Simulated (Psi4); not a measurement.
**CHO₂ (charge −1): energy and gradient calculation**

The run: energy and gradient calculation of CHO₂ (formate(1-)), charge −1. Method and program: wB97X/cc-pVTZ, RKS (Psi4 1.11).

A bond length was changed on purpose from its optimised value.

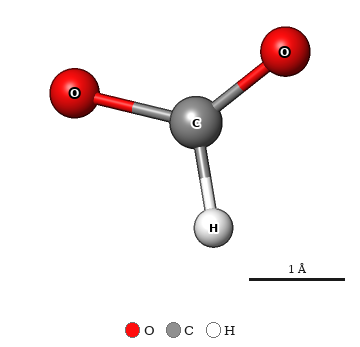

**Figure 1.** The structure (ball-and-stick view, seen at a tilt). Bond lengths as drawn: C–H 1.14 Å and C–O 1.25 to 1.43 Å.

### The input (job.py)
```python
import psi4

psi4.set_memory(1600000000)
psi4.set_num_threads(1)
psi4.core.set_output_file('cho2.out', False)

m = psi4.geometry("""
-1 1
O     -2.57024863     0.05190133     0.90689091
C     -0.01608157    -0.03898505     0.01470207
O      1.49424424    -1.84000743    -0.11109700
H      0.75885732     1.83894918    -0.69409641
units bohr
symmetry c1
""")

psi4.set_options({
    'basis': 'cc-pVTZ',
    'puream': True,
    'e_convergence': 1e-09,
    'd_convergence': 1e-08,
    'scf_type': 'pk',
    'dft_radial_points': 99,
    'dft_spherical_points': 590,
})

e, wfn = psi4.gradient("WB97X", return_wfn=True)
psi4.oeprop(wfn, "LOWDIN_CHARGES", "QUADRUPOLE", "DIPOLE", title="WB97X")
print('gradient / Eh bohr^-1')
print(e.np.round(6))
print(f'energy = {wfn.energy():.10f} Eh')
```

Hardware: 1 thread of AMD EPYC (Zen 3), 64 GiB of memory available, shared host.

Run as:
```bash
python job.py
```

### The program's output
```
gradient() will perform analytic gradient computation.

   => Loading Basis Set <=

    Name: CC-PVTZ
    Role: ORBITAL
    Keyword: BASIS

         ---------------------------------------------------------
                                   SCF
                              RKS Reference
                        1 Threads,   1525 MiB Core
         ---------------------------------------------------------

  ==> Geometry <==

    Molecular point group: c1
    Full point group: C1

    Geometry (in Bohr), charge = -1, multiplicity = 1:

       Center              X                  Y                   Z               Mass
    ------------   -----------------  -----------------  -----------------  -----------------
         O           -2.200478648547     0.656712545703     0.635642265019    15.994914619570
         C            0.353688411453     0.565826165703    -0.256546574981    12.000000000000
         O            1.864014221453    -1.235196214297    -0.382345644981    15.994914619570
         H            1.128627301453     2.443760395703    -0.965345054981     1.007825032230

  Running in c1 symmetry.

  Rotational constants: A =      3.33370  B =      0.35528  C =      0.32106 [cm^-1]
  Rotational constants: A =  99941.94039  B =  10650.99691  C =   9625.21952 [MHz]
  Nuclear repulsion =   58.889904984018145

  Charge       = -1
  Multiplicity = 1
  Electrons    = 24
  Nalpha       = 12
  Nbeta        = 12

  ==> Algorithm <==

  SCF Algorithm Type is PK.
  DIIS enabled.
  MOM disabled.
  Fractional occupation disabled.
  Guess Type is SAD.
  Energy threshold   = 1.00e-09
  Density threshold  = 1.00e-08
  Integral threshold = 1.00e-12

  ==> Primary Basis <==

  Basis Set: CC-PVTZ
    Blend: CC-PVTZ
    Number of shells: 36
    Number of basis functions: 104
    Number of Cartesian functions: 120
    Spherical Harmonics?: true
    Max angular momentum: 3

  ==> DFT Potential <==

   => LibXC <=

    Version 7.1.2

   => Composite Functional: WB97X <=

    wB97X Hyb-GGA Exchange-Correlation Functional

    Deriv               =              1
    GGA                 =           TRUE
    Meta                =          FALSE

    Exchange Hybrid     =           TRUE
    MP2 Hybrid          =          FALSE

   => Exchange-Correlation Functionals <=

    1.0000   wB97X range-separated functional

   => Exact (HF) Exchange <=

    0.8423            HF,LR [omega = 0.3000]
    0.1577               HF

   => LibXC Density Thresholds  <==

    XC_HYB_GGA_XC_WB97X:  1.00E-14

   => Molecular Quadrature <=

    Radial Scheme          =       TREUTLER
    Pruning Scheme         =           NONE
    Nuclear Scheme         =       TREUTLER

    Blocking Scheme        =         OCTREE
    BS radius alpha        =              1
    Pruning alpha          =              1
    Radial Points          =             99
    Spherical Points       =            590
    Total Points           =         224752
    Total Blocks           =           1695
    Max Points             =            256
    Max Functions          =            104
    Weights Tolerance      =       1.00E-15

  ==> Integral Setup <==

  Using in-core PK algorithm.
   Calculation information:
      Number of atoms:                   4
      Number of AO shells:              36
      Number of primitives:             86
      Number of atomic orbitals:       120
      Number of basis functions:       104

      Integral cutoff                 1.00e-12
      Number of threads:                 1

  Performing in-core PK
  Using 44725590 doubles for integral storage.
  We computed 221405 shell quartets total.
  Whereas there are 222111 unique shell quartets.

  Computing range-separated integrals for PK
  We computed 221405 wK shell quartets total.
  Whereas there are 222111 wK unique shell quartets.

  ==> DiskJK: Disk-Based J/K Matrices <==

    J tasked:                  Yes
    K tasked:                  Yes
    wK tasked:                 Yes
    Omega:               3.000E-01
    Memory [MiB]:              892
    Schwarz Cutoff:          1E-12

  Cached 33.3% of DFT collocation blocks in 0.194 [GiB].

  Minimum eigenvalue in the overlap matrix is 2.4579980498E-03.
  Reciprocal condition number of the overlap matrix is 4.8877574267E-04.
    Using symmetric orthogonalization.

  ==> Pre-Iterations <==

  SCF Guess: Superposition of Atomic Densities via on-the-fly atomic UHF (no occupation information).

   -------------------------
    Irrep   Nso     Nmo
   -------------------------
     A        104     104
   -------------------------
    Total     104     104
   -------------------------

  ==> Iterations <==

                        Total Energy        Delta E     RMS |[F,P]|

   @RKS iter SAD:  -188.09908928299640   -1.88099e+02   0.00000e+00
   @RKS iter   1:  -188.95393217797118   -8.54843e-01   7.74357e-03 DIIS/ADIIS
   @RKS iter   2:  -188.85271916935261    1.01213e-01   9.58554e-03 DIIS/ADIIS
   @RKS iter   3:  -189.18301185282718   -3.30293e-01   1.07042e-03 DIIS/ADIIS
   @RKS iter   4:  -189.18692169494392   -3.90984e-03   4.59816e-04 DIIS/ADIIS
   @RKS iter   5:  -189.18762489269324   -7.03198e-04   1.46772e-04 DIIS/ADIIS
   @RKS iter   6:  -189.18771148215967   -8.65895e-05   2.47457e-05 DIIS
   @RKS iter   7:  -189.18771559033627   -4.10818e-06   4.34329e-06 DIIS
   @RKS iter   8:  -189.18771583962072   -2.49284e-07   1.44090e-06 DIIS
   @RKS iter   9:  -189.18771587185029   -3.22296e-08   2.78945e-07 DIIS
   @RKS iter  10:  -189.18771587381337   -1.96309e-09   9.15533e-08 DIIS
   @RKS iter  11:  -189.18771587398092   -1.67546e-10   2.65455e-08 DIIS
   @RKS iter  12:  -189.18771587398970   -8.78231e-12   4.14874e-09 DIIS
  Energy and wave function converged.

  ==> Post-Iterations <==

   Electrons on quadrature grid:
      Ntotal   =   23.9999999353 ; deviation = -6.474e-08

    Orbital Energies [Eh]
    ---------------------

    Doubly Occupied:

       1A    -18.941098     2A    -18.902845     3A    -10.143716
       4A     -0.917498     5A     -0.783580     6A     -0.454630
       7A     -0.328898     8A     -0.279784     9A     -0.268519
      10A     -0.131649    11A     -0.118907    12A     -0.107780

    Virtual:

      13A      0.333157    14A      0.338210    15A      0.473476
      16A      0.498202    17A      0.602618    18A      0.652542
      19A      0.712252    20A      0.725166    21A      0.834502
      22A      0.846106    23A      0.908279    24A      0.927214
      25A      0.958732    26A      1.008065    27A      1.039416
      28A      1.074561    29A      1.187372    30A      1.206951
      31A      1.247947    32A      1.309475    33A      1.468156
      34A      1.528019    35A      1.596599    36A      1.739853
      37A      1.774095    38A      1.857271    39A      1.912564
      40A      1.967693    41A      2.040104    42A      2.198389
      43A      2.324350    44A      2.364663    45A      2.417437
      46A      2.441508    47A      2.454388    48A      2.505761
      49A      2.770177    50A      2.809203    51A      2.896043
      52A      3.033978    53A      3.213782    54A      3.264787
      55A      3.316654    56A      3.350057    57A      3.373380
      58A      3.417568    59A      3.509513    60A      3.566587
      61A      3.566608    62A      3.649806    63A      3.783568
      64A      3.908261    65A      4.031802    66A      4.124851
      67A      4.157047    68A      4.242101    69A      4.369028
      70A      4.377231    71A      4.577823    72A      4.679143
      73A      4.904679    74A      4.923764    75A      5.081491
      76A      5.266948    77A      5.518664    78A      5.520460
      79A      5.562702    80A      5.563832    81A      5.571705
      82A      5.647836    83A      5.757746    84A      5.776798
      85A      5.895120    86A      6.109086    87A      6.185472
      88A      6.340465    89A      6.426046    90A      6.465516
      91A      6.647813    92A      6.663428    93A      6.721183
      94A      6.734335    95A      6.932838    96A      7.073447
      97A      7.138612    98A      7.263604    99A      7.285119
     100A      7.326771   101A      7.436244   102A      9.394927
     103A      9.961811   104A     12.041937

    Final Occupation by Irrep:
              A
    DOCC [    12 ]
    NA   [    12 ]
    NB   [    12 ]

  @RKS Final Energy:  -189.18771587398970

   => Energetics <=

    Nuclear Repulsion Energy =             58.8899049840181448
    One-Electron Energy =                -382.4466196391052790
    Two-Electron Energy =                 150.7493030700991028
    DFT Exchange-Correlation Energy =     -16.3803042890016641
    Empirical Dispersion Energy =           0.0000000000000000
    VV10 Nonlocal Energy =                  0.0000000000000000
    Total Energy =                       -189.1877158739897027

Computation Completed

Properties will be evaluated at   0.000000,   0.000000,   0.000000 [a0]

Properties computed using the SCF density matrix

 Multipole Moments:

 ------------------------------------------------------------------------------------
     Multipole            Electronic (a.u.)      Nuclear  (a.u.)        Total (a.u.)
 ------------------------------------------------------------------------------------

 L = 1.  Multiply by 2.5417464519 to convert [e a0] to [Debye]
 Dipole X            :          0.0136482            0.5590424            0.5726906
 Dipole Y            :         -0.8895397            1.2108480            0.3213084
 Dipole Z            :          0.1996422           -0.4782515           -0.2786093
 Magnitude           :                                                    0.7133279

 ------------------------------------------------------------------------------------

	total time  =         17 seconds =       0.28 minutes

         ------------------------------------------------------------
                                   SCF GRAD
         ------------------------------------------------------------

  ==> Geometry <==

    Molecular point group: c1
    Full point group: C1

    Geometry (in Bohr), charge = -1, multiplicity = 1:

       Center              X                  Y                   Z               Mass
    ------------   -----------------  -----------------  -----------------  -----------------
         O           -2.200478648547     0.656712545703     0.635642265019    15.994914619570
         C            0.353688411453     0.565826165703    -0.256546574981    12.000000000000
         O            1.864014221453    -1.235196214297    -0.382345644981    15.994914619570
         H            1.128627301453     2.443760395703    -0.965345054981     1.007825032230

  Nuclear repulsion =   58.889904984018145

  ==> Basis Set <==

  Basis Set: CC-PVTZ
    Blend: CC-PVTZ
    Number of shells: 36
    Number of basis functions: 104
    Number of Cartesian functions: 120
    Spherical Harmonics?: true
    Max angular momentum: 3

  ==> DirectJKGrad: Integral-Direct SCF Gradients <==

    Gradient:                    1
    J tasked:                  Yes
    K tasked:                  Yes
    wK tasked:                 Yes
    Omega:               3.000E-01
    Integrals threads:           1
    Schwarz Cutoff:          1E-12

  ==> DFT Potential <==

   => LibXC <=

    Version 7.1.2

   => Composite Functional: WB97X <=

    wB97X Hyb-GGA Exchange-Correlation Functional

    Deriv               =              1
    GGA                 =           TRUE
    Meta                =          FALSE

    Exchange Hybrid     =           TRUE
    MP2 Hybrid          =          FALSE

   => Exchange-Correlation Functionals <=

    1.0000   wB97X range-separated functional

   => Exact (HF) Exchange <=

    0.8423            HF,LR [omega = 0.3000]
    0.1577               HF

   => LibXC Density Thresholds  <==

    XC_HYB_GGA_XC_WB97X:  1.00E-14

   => Molecular Quadrature <=

    Radial Scheme          =       TREUTLER
    Pruning Scheme         =           NONE
    Nuclear Scheme         =       TREUTLER

    Blocking Scheme        =         OCTREE
    BS radius alpha        =              1
    Pruning alpha          =              1
    Radial Points          =             99
    Spherical Points       =            590
    Total Points           =         224752
    Total Blocks           =           1695
    Max Points             =            256
    Max Functions          =            104
    Weights Tolerance      =       1.00E-15

  -Total Gradient:
     Atom            X                  Y                   Z
    ------   -----------------  -----------------  -----------------
       1       -0.128433241508     0.004151382564     0.044959682880
       2        0.095071552707     0.008464625327    -0.035936255060
       3        0.022987675292    -0.017997564439    -0.004078472290
       4        0.010368025117     0.005379226107    -0.004942279045

	total time  =         13 seconds =       0.22 minutes

Properties will be evaluated at   0.000000,   0.000000,   0.000000 [a0]

Properties computed using the WB97X density matrix

 Multipole Moments:

 ------------------------------------------------------------------------------------
     Multipole            Electronic (a.u.)      Nuclear  (a.u.)        Total (a.u.)
 ------------------------------------------------------------------------------------

 L = 1.  Multiply by 2.5417464519 to convert [e a0] to [Debye]
 Dipole X            :          0.0136482            0.5590424            0.5726906
 Dipole Y            :         -0.8895397            1.2108480            0.3213084
 Dipole Z            :          0.1996422           -0.4782515           -0.2786093
 Magnitude           :                                                    0.7133279

 L = 2.  Multiply by 1.3450342976 to convert [e a0^2] to [Debye ang]
 Quadrupole XX       :        -88.5216192           68.5576149          -19.9640042
 Quadrupole XY       :         28.5870716          -26.0211903            2.5658813
 Quadrupole XZ       :         20.1156168          -18.5252597            1.5903571
 Quadrupole YY       :        -39.3829476           23.5487688          -15.8341788
 Quadrupole YZ       :         -4.3520830            3.8876125           -0.4644704
 Quadrupole ZZ       :        -20.0552693            5.7286222          -14.3266471
 Traceless XX        :        -39.2016738           35.9459463           -3.2557275
 Traceless YY        :          9.9369978           -9.0628998            0.8740979
 Traceless ZZ        :         29.2646761          -26.8830465            2.3816296

 ------------------------------------------------------------------------------------
  Lowdin Charges: (a.u.)
   Center  Symbol    Alpha    Beta     Spin     Total
       1     O     4.15692  4.15692  0.00000 -0.31384
       2     C     3.26064  3.26064  0.00000 -0.52129
       3     O     4.01281  4.01281  0.00000 -0.02561
       4     H     0.56963  0.56963  0.00000 -0.13926

  Total alpha = 12.00000, Total beta = 12.00000, Total charge = -1.00000
```

### Standard output
```
gradient / Eh bohr^-1
[[-0.128433  0.004151  0.04496 ]
 [ 0.095072  0.008465 -0.035936]
 [ 0.022988 -0.017998 -0.004078]
 [ 0.010368  0.005379 -0.004942]]
energy = -189.1877158740 Eh
```

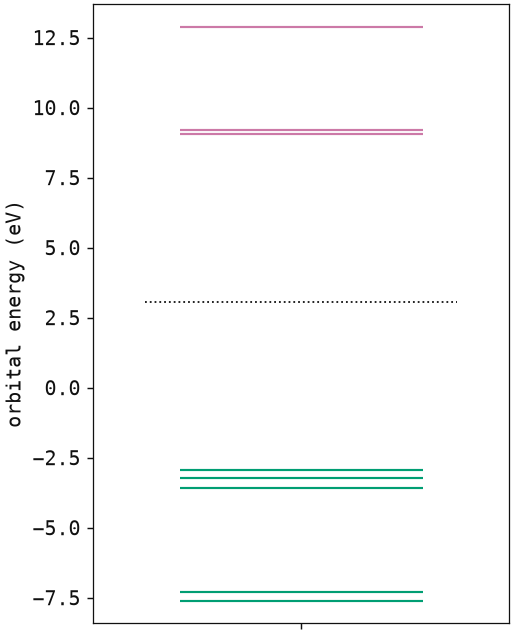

**Figure 2.** Orbital energies near the frontier; the dotted line parts filled from empty levels, and levels within 0.02 eV of each other stand side by side. Highest filled −2.93 eV, lowest empty 9.07 eV, 12.00 eV apart.

### Results in brief

- outcome: converged
- total energy: −189.187716 hartree
- basis functions: 104
- largest force: 7.001 eV/Å
- HOMO: −2.93 eV
- LUMO: 9.07 eV
- wall time: 31 s
- peak memory: 0.76 GiB
